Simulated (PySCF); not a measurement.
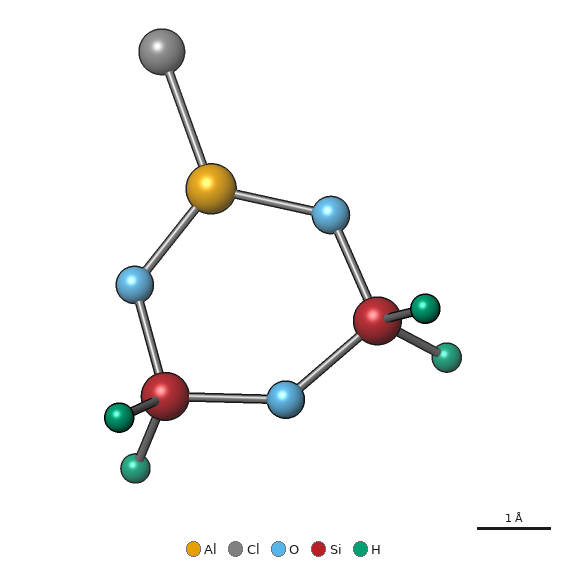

Rendered structure (ball-and-stick style).

Computed geometry: PBE0-D3(BJ)/def2-SVP optimisation. No frequency run is at hand to confirm it as a minimum.

**What is the molecular formula?**

AlClH₄O₃Si₂, 11 atoms: 1 aluminium, 1 chlorine, 4 hydrogen, 3 oxygen and 2 silicon.

**How many bonds of each kind are drawn?**

4 O–Si, 4 Si–H, 2 Al–O, 1 Al–Cl. Sticks follow a distance rule.

Timing: the PBE0-D3(BJ)/def2-SVP geometry optimisation behind this (11 atoms in its input) took 79 s of wall time on one thread of Arm Neoverse V1, with a peak memory of 0.51 GiB. The host was shared with other jobs, which can slow a run.
